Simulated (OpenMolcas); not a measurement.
# C6H6O2 (resorcinol), step by step

Wanted: the energy (HF/ANO-RCC-MB), then a single-point energy (CASSCF(4,5)/ANO-RCC-VDZP), then a single-point energy (CASPT2(4,5)/ANO-RCC-VDZP), then a single-point energy (CASPT2(4,5)/ANO-RCC-VDZP), then a single-point energy (CASPT2(4,5)/ANO-RCC-VDZP), then a single-point energy (CASPT2(4,5)/ANO-RCC-VDZP) of C6H6O2 (resorcinol). 

The calculation is run with OpenMolcas 26.06.

**1. The structure to begin with**

C6H6O2 has 14 atoms, charge 0, and is taken as a singlet. SMILES: `Oc1cccc(O)c1`. Geometry: relaxed at GFN2-xTB. This is one conformer, not always the lowest.

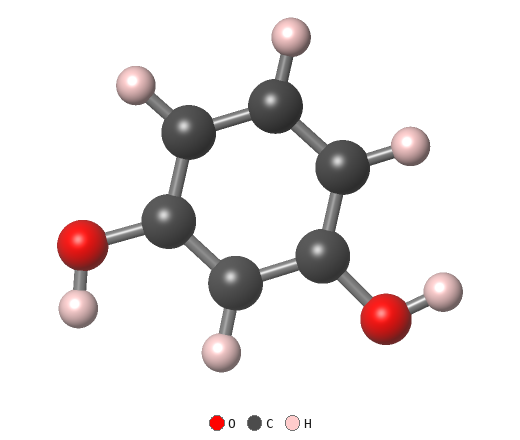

The structure, seen from a chosen angle (oxygen red, carbon dark grey, hydrogen pink).

**2. The energy at HF/ANO-RCC-MB (DKH2) (run 1)**

Input file step1.inp:

```
&gateway
  coord
  14
  angstrom
  O        0.736730      -1.759560       1.896020
  C        0.462940      -0.867120       0.908280
  C        1.512690      -0.426940       0.106250
  C        1.262250       0.479200      -0.903940
  C       -0.017770       0.955110      -1.130630
  C       -1.064680       0.516050      -0.330550
  O       -2.343120       0.948970      -0.505770
  C       -0.822710      -0.395930       0.689420
  H       -0.074390      -1.978740       2.370060
  H        2.504430      -0.805230       0.291340
  H        2.074750       0.821190      -1.526690
  H       -0.205880       1.664890      -1.924500
  H       -2.375020       1.573750      -1.240020
  H       -1.650210      -0.725650       1.300730
  basis=ANO-RCC-MB
  group=NoSym

&seward

&scf
  prorbitals=0
```

Command:

```
$ export MOLCAS_MEM=1860
$ pymolcas step1.inp > step1.log
```

Log (excerpt; [...] marks lines left out):

```text
--- Start Module: gateway ---
[...]
--- Stop Module: gateway /rc=_RC_ALL_IS_WELL_ ---
--- Start Module: seward ---
[...]
      Basis functions           46
--- Stop Module: seward /rc=_RC_ALL_IS_WELL_ ---
[...]
--- Start Module: scf ---
[...]
       Convergence after  11 Iterations
[...]
::    Total SCF energy                               -380.1934891555
[...]
      Total spin, S                                     0.0000000000
[...]
      Total electronic charge=   58.000000
      Total            charge=   -0.000000
[...]
      Dipole Moment (debye):
      Origin of the operator (angstrom)=   -0.0857   -0.0844    0.1233
                   X= -5.6023E-01               Y=  1.0505E+00               Z= -1.1045E+00           Total=  1.6240E+00
      Quadrupole Moment (debye*angstrom):
[...]
--- Stop Module: scf /rc=_RC_ALL_IS_WELL_ ---
[...]
```

Wall time 8.4 s (1 thread of Intel Xeon Platinum 8488C (Sapphire Rapids), shared host); peak memory 0.41 GiB.

**3. A single-point energy at CASSCF(4,5)/ANO-RCC-VDZP (DKH2, RICD fitting) (run 2)**

Input file step2.inp:

```
&GATEWAY
 Coord
 14
 angstrom
 O        0.736730      -1.759560       1.896020
 C        0.462940      -0.867120       0.908280
 C        1.512690      -0.426940       0.106250
 C        1.262250       0.479200      -0.903940
 C       -0.017770       0.955110      -1.130630
 C       -1.064680       0.516050      -0.330550
 O       -2.343120       0.948970      -0.505770
 C       -0.822710      -0.395930       0.689420
 H       -0.074390      -1.978740       2.370060
 H        2.504430      -0.805230       0.291340
 H        2.074750       0.821190      -1.526690
 H       -0.205880       1.664890      -1.924500
 H       -2.375020       1.573750      -1.240020
 H       -1.650210      -0.725650       1.300730
 Basis
 ANO-RCC-MB
 Group
 NoSym

&SEWARD

&RASSCF
 FileOrb
 $CurrDir/step1.ScfOrb
 Spin
 1
 Nactel
 4 0 0
 Inactive
 27
 Ras2
 5
 OrbListing
 Nothing
>>> COPY $Project.RunFile RUNFIL1
>>> COPY $Project.RasOrb INPORB

&GATEWAY
 Coord
 14
 angstrom
 O        0.736730      -1.759560       1.896020
 C        0.462940      -0.867120       0.908280
 C        1.512690      -0.426940       0.106250
 C        1.262250       0.479200      -0.903940
 C       -0.017770       0.955110      -1.130630
 C       -1.064680       0.516050      -0.330550
 O       -2.343120       0.948970      -0.505770
 C       -0.822710      -0.395930       0.689420
 H       -0.074390      -1.978740       2.370060
 H        2.504430      -0.805230       0.291340
 H        2.074750       0.821190      -1.526690
 H       -0.205880       1.664890      -1.924500
 H       -2.375020       1.573750      -1.240020
 H       -1.650210      -0.725650       1.300730
 Basis
 ANO-RCC-VDZP
 Group
 NoSym
 RICD

&SEWARD
>>> COPY $Project.RunFile RUNFIL2

&EXPBAS

&RASSCF
 FileOrb
 $Project.ExpOrb
 Spin
 1
 Nactel
 4 0 0
 Inactive
 27
 Ras2
 5
 OrbListing
 Nothing
```

Command:

```
$ export MOLCAS_MEM=1860
$ pymolcas step2.inp > step2.log
```

Log (excerpt; [...] marks lines left out):

```text
--- Start Module: gateway ---
[...]
--- Stop Module: gateway /rc=_RC_ALL_IS_WELL_ ---
[...]
      Basis functions           46
[...]
      Number of active orbitals                  5
[...]
      Spin quantum number                      0.0
[...]
      Active orbitals                            5
[...]
      Number of CSFs                            50
[...]
      Number of root(s) required                 1
[...]
      Convergence after 33 iterations
[...]
      printout of CI-coefficients larger than  0.05 for root  1
      energy=    -380.243586
      conf/sym  11111     Coeff  Weight
             1  22000  -0.96273 0.92685
             8  20200   0.05048 0.00255
            10  20020   0.13428 0.01803
            15  udud0  -0.10568 0.01117
            20  02200   0.14113 0.01992
            26  uudd0  -0.10724 0.01150
      Natural orbitals and occupation numbers for root  1
      sym 1:   1.923794   1.927308   0.075609   0.068011   0.005277
      ************************************************************************************************************************
      *                                                    Final results                                                     *
[...]
::    RASSCF root number  1 Total energy:   -380.24358575
[...]
      Basis functions          142
[...]
--- Start Module: expbas ---
[...]
--- Stop Module: expbas /rc=_RC_ALL_IS_WELL_ ---
--- Start Module: rasscf ---
[...]
      Convergence after 20 iterations
[...]
      Natural orbitals and occupation numbers for root  1
      sym 1:   1.939535   1.936463   0.061424   0.055383   0.007196
      ************************************************************************************************************************
      *                                                    Final results                                                     *
[...]
::    RASSCF root number  1 Total energy:   -380.78763898
[...]
      Total electronic charge=   58.000000
      Total            charge=   -0.000000
[...]
      Dipole Moment (debye):
      Origin of the operator (angstrom)=   -0.0857   -0.0844    0.1233
                   X= -5.8603E-01               Y=  8.3623E-01               Z= -8.4280E-01           Total=  1.3240E+00
      Quadrupole Moment (debye*angstrom):
[...]
--- Stop Module: rasscf /rc=_RC_ALL_IS_WELL_ ---
[...]
```

Wall time 33 s (1 thread of Intel Xeon Platinum 8488C (Sapphire Rapids), shared host); peak memory 0.41 GiB.

Runs 3 to 5 aren't shown in full; the table further down has their settings and results.

**4. A single-point energy at CASPT2(4,5)/ANO-RCC-VDZP (DKH2, RICD fitting, ipea shift 0.25 Eh, pt2 variant SS, sigma2 shift 0.5) (run 6)**

Input file step6.input:

```
* C6H6O2 CASPT2

&GATEWAY
  Coord
  14
  angstrom
  O        0.736730      -1.759560       1.896020
  C        0.462940      -0.867120       0.908280
  C        1.512690      -0.426940       0.106250
  C        1.262250       0.479200      -0.903940
  C       -0.017770       0.955110      -1.130630
  C       -1.064680       0.516050      -0.330550
  O       -2.343120       0.948970      -0.505770
  C       -0.822710      -0.395930       0.689420
  H       -0.074390      -1.978740       2.370060
  H        2.504430      -0.805230       0.291340
  H        2.074750       0.821190      -1.526690
  H       -0.205880       1.664890      -1.924500
  H       -2.375020       1.573750      -1.240020
  H       -1.650210      -0.725650       1.300730
  Basis=ANO-RCC-VDZP
  Group=NoSym
  RICD

&SEWARD

&RASSCF
  FileOrb=$CurrDir/step2.RasOrb
  Spin=1
  Nactel=4 0 0
  Inactive=27
  Ras2=5
  OrbListing=Nothing

&CASPT2
  Sig2=0.5
```

Command:

```
$ export MOLCAS_MEM=1860
$ pymolcas step6.input > step6.log
```

Log (excerpt; [...] marks lines left out):

```text
--- Start Module: gateway ---
[...]
--- Stop Module: gateway /rc=_RC_ALL_IS_WELL_ ---
[...]
      Basis functions          142
[...]
--- Start Module: rasscf ---
[...]
      Number of active orbitals                  5
[...]
      Spin quantum number                      0.0
[...]
      Active orbitals                            5
[...]
      Number of CSFs                            50
[...]
      Number of root(s) required                 1
[...]
      Convergence after  4 iterations
[...]
      printout of CI-coefficients larger than  0.05 for root  1
      energy=    -380.787639
      conf/sym  11111     Coeff  Weight
             1  22000  -0.96900 0.93896
             8  20200   0.07501 0.00563
            10  20020   0.10369 0.01075
            16  ud020   0.05193 0.00270
            20  02200   0.10391 0.01080
            21  02ud0  -0.05283 0.00279
[...]
      Natural orbitals and occupation numbers for root  1
      sym 1:   1.939535   1.936463   0.061424   0.055382   0.007196
      ************************************************************************************************************************
      *                                                    Final results                                                     *
[...]
::    RASSCF root number  1 Total energy:   -380.78763898
[...]
      Total electronic charge=   58.000000
      Total            charge=   -0.000000
[...]
      Dipole Moment (debye):
      Origin of the operator (angstrom)=   -0.0857   -0.0844    0.1233
                   X= -5.8602E-01               Y=  8.3621E-01               Z= -8.4278E-01           Total=  1.3240E+00
      Quadrupole Moment (debye*angstrom):
[...]
--- Stop Module: rasscf /rc=_RC_ALL_IS_WELL_ ---
[...]
--- Start Module: caspt2 ---
[...]
      E2 (Variational):          -1.1353055134
      Total energy:            -381.9229444969
[...]
      Reference weight:           0.72968
[...]
::    CASPT2 Root  1     Total energy:   -381.92294450
[...]
--- Stop Module: caspt2 /rc=_RC_ALL_IS_WELL_ ---
[...]
```

Run time: 22 s. Hardware: 1 thread of Intel Xeon Platinum 8488C (Sapphire Rapids), shared host; peak memory 0.18 GiB.

**5. The series**

| run | level | integral approximation | active rule | energy (Eh) | dipole moment (D) of the reference | wall time |
| --- | --- | --- | --- | --- | --- | --- |
| 1 | HF/ANO-RCC-MB (DKH2) | none | – | -380.193489 | 1.62 | 8.4 s |
| 2 | CASSCF(4,5)/ANO-RCC-VDZP (DKH2, RICD fitting) | RICD | frontier window | -380.787639 | 1.32 | 33 s |
| 3 | CASPT2(4,5)/ANO-RCC-VDZP (DKH2, RICD fitting, ipea shift 0.25 Eh, pt2 variant SS, sigma2 shift 0.1) | RICD | frontier window | -381.922945 | 1.32 | 22 s |
| 4 | CASPT2(4,5)/ANO-RCC-VDZP (DKH2, RICD fitting, ipea shift 0.25 Eh, pt2 variant SS, sigma2 shift 0.2) | RICD | frontier window | -381.922945 | 1.32 | 22 s |
| 5 | CASPT2(4,5)/ANO-RCC-VDZP (DKH2, RICD fitting, ipea shift 0.25 Eh, pt2 variant SS, sigma2 shift 0.3) | RICD | frontier window | -381.922945 | 1.32 | 22 s |
| 6 | CASPT2(4,5)/ANO-RCC-VDZP (DKH2, RICD fitting, ipea shift 0.25 Eh, pt2 variant SS, sigma2 shift 0.5) | RICD | frontier window | -381.922945 | 1.32 | 22 s |

**6. Results**

| quantity | value |
| --- | --- |
| run 6, CASPT2(4,5)/ANO-RCC-VDZP: total energy | -381.92294 Eh |
| run 6, CASPT2(4,5)/ANO-RCC-VDZP: dipole moment (CASSCF density) | 1.32 D |

In run 1 the basis is minimal, so the values are rough. All runs together took 2.1 min, the longest 33 s.
